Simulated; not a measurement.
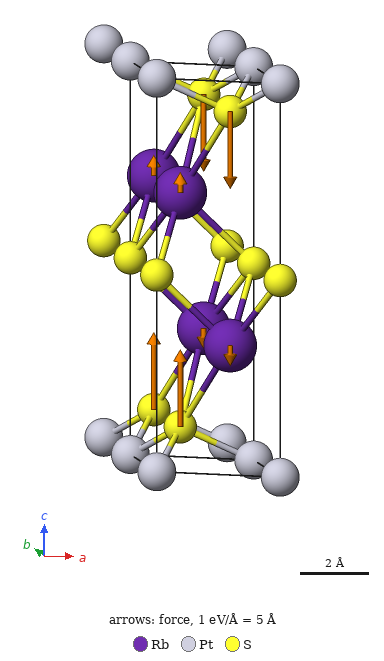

Starting geometry of solid Rb2PtS3 (built on the K2NaCl3-164 type type) with the computed forces as orange arrows. A ball-and-stick model of the cell of the calculation, repeated 1 × 2 × 1 with one cell outlined, seen slightly off an axis.

The calculation used DFT, r2SCAN+rVV10, plane waves, PAW.

Input
```yaml
crystal:
  lattice:
    - [3.8323126569, 0.0, 0.0]
    - [-1.9161563284, 3.3188801161, 0.0]
    - [0.0, 0.0, 11.7194975416]
  atoms:
    - { symbol: Rb, position: [0.3333333333, 0.6666666667, 0.6845823719] }
    - { symbol: Rb, position: [0.6666666667, 0.3333333333, 0.3154176281] }
    - { symbol: Pt, position: [0.0, 0.0, 0.0] }
    - { symbol: S, position: [0.3333333333, 0.6666666667, 0.0896435684] }
    - { symbol: S, position: [0.6666666667, 0.3333333333, 0.9103564316] }
    - { symbol: S, position: [0.0, 0.0, 0.5] }
kpoints:
  mp_grid: { grid: [12, 12, 2] }
hamiltonian:
  xc: r2scan
  dispersion: rvv10
scf:
  occupations: { method: fermi_dirac, width: 0.03 }
relax:
  f_tol: 0.01
  cell: {}
  max_steps: 120
```

Launched with:
```bash
dft run input.yaml --threads 2 --pin off --max-ram 29491MiB --backend cpu --events-out ev --progress --plain --runs-dir out
```

Q: What follows when this structure is relaxed?

A: It isn't relaxed: the largest force vector, on S atoms, is 0.46 eV/Å. The atoms end up moving mostly along the starting forces (cosine between the two patterns 1.00). The energy falls by 4.8 meV per atom in 3 accepted moves (4 points after the start). Largest force component: 0.46 eV/Å at the start, 0.0019 eV/Å at the end. The pressure goes from 0.84 to 0.00 GPa. At 1 point the geometry stayed and the basis and grid were re-selected for the new cell (energy shift of less than 0.05 meV per atom at most each time). The largest moves relative to the cell, 0.044 Å, are those of S4 and S5. S5 goes along −c. By element the largest moves are S 0.044 Å, Rb 0.010 Å. Pt stays in place. The drawn cell changes as follows: a = b 3.832 → 3.807 Å (−0.7 %), c 11.719 → 11.896 Å (+1.5 %); the volume changes by +0.2 %. Some distances before and after: Rb1–S5 3.449 → 3.429 Å, Rb1–S6 3.094 → 3.114 Å, Pt3–S4 2.449 → 2.463 Å. The space group stays P-3m1 (No. 164). The run took 60 s on 2 threads of AMD EPYC 7R13 Processor (Zen 3), with other jobs on the host, peak memory 1.1 GiB.
